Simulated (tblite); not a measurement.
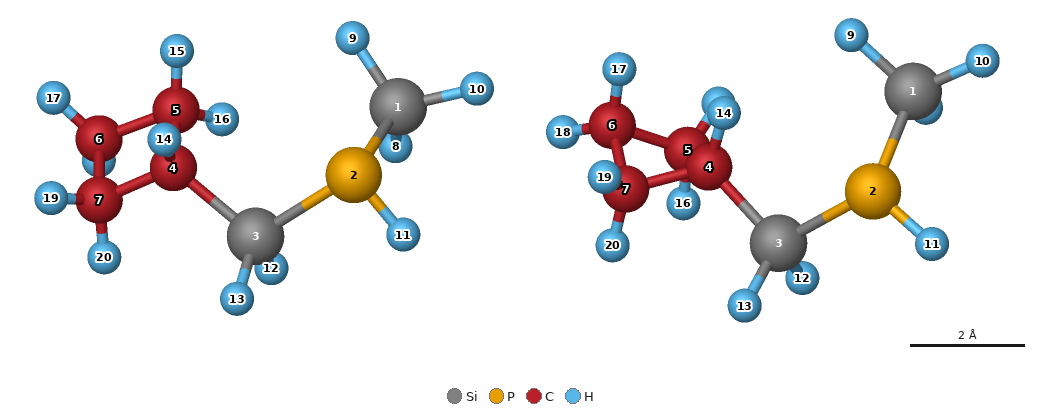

Two geometries of C4H13PSi2, drawn at one scale. One is the start of a relaxation, the other its converged end. Style: ball-and-stick. Shown at a tilt.

The calculation used GFN2-xTB geometry optimisation, gas phase (tblite). 

> Which of the two is the end point?

The left one is the relaxed one. The energy falls by 0.996 eV in 190 geometry steps. The atom that moves furthest after the best rigid fit is H16 (1.91 Å). By element the largest moves are H 1.91 Å, C 1.04 Å, Si 0.56 Å, P 0.31 Å. Near-neighbour distances that change, for instance: P2–H11 1.438 → 1.379 Å, Si3–C4 1.851 → 1.897 Å, P2–Si3 2.194 → 2.235 Å, C4–C5 1.507 → 1.543 Å. Among the angles between lasting bonds that change: Si3–P2–H11 113.6° → 94.3°, Si1–P2–H11 113.8° → 95.5°, H17–C6–H18 116.5° → 108.6°. Among other motions, torsion angles change about Si3–C4 by about 45°, C5–C6 by about 35°, C6–C7 by about 30°.

The GFN2-xTB geometry optimisation behind this (20 atoms in its input) took 6.3 s of wall time on one thread of Intel Xeon at 2.5 GHz, with a peak memory of 0.18 GiB. The host was shared with other jobs, which can slow a run.
